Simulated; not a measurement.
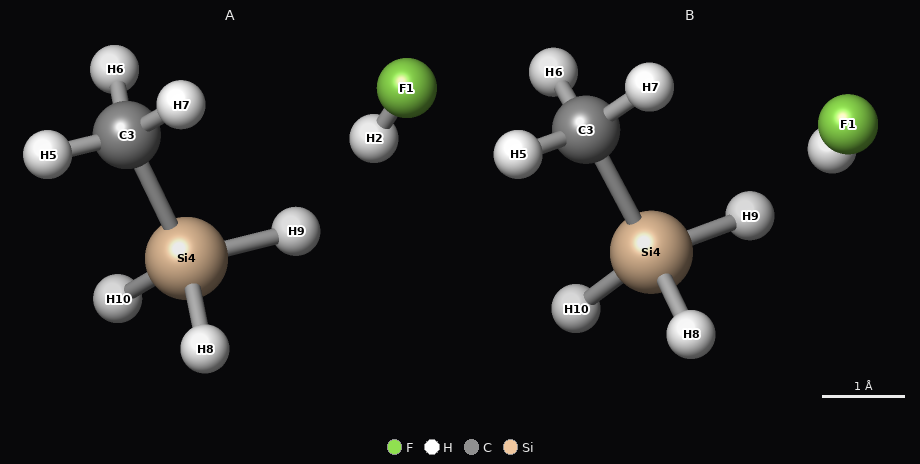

Two geometries of CH₇FSi, drawn at one scale. One is the start of a relaxation, the other its converged end. A ball-and-stick model, seen at a tilt.

The calculation used an electronic-structure code, RKS PBE0-D4/def2-TZVP. (force threshold 0.005 eV/Å; at most 200 steps)

Q: Which of the two is the end point?

A: Structure A is the relaxed one. The energy falls by 6.15 kJ/mol in 20 accepted moves (26 points after the start). The largest force component goes from 0.51 to 0.00026 eV/Å. The line search rejected the trial steps at points 4, 7, 8, 11, 18, 23 of the run, counted from 0. The atom that moves furthest after the best rigid fit is F1 (0.61 Å). By element the largest moves are F 0.61 Å, H 0.36 Å, Si 0.11 Å, C 0.08 Å. Some distances before and after: Si4–H9 1.521 → 1.501 Å, C3–Si4 1.883 → 1.864 Å, Si4–H10 1.504 → 1.485 Å, Si4–H8 1.501 → 1.485 Å. Among the angles between lasting bonds that change: Si4–C3–H7 108.1° → 110.7°.

Run time: the PBE0-D4/def2-TZVP relaxation behind this (10 atoms in its input) took 39 s of wall time on 4 threads of Arm Neoverse V1. The command was `dft run in.yaml --threads 4 --pin off --events-out ev --progress --plain --max-ram 9574MiB`. The host was shared with other jobs. The program was a development build.
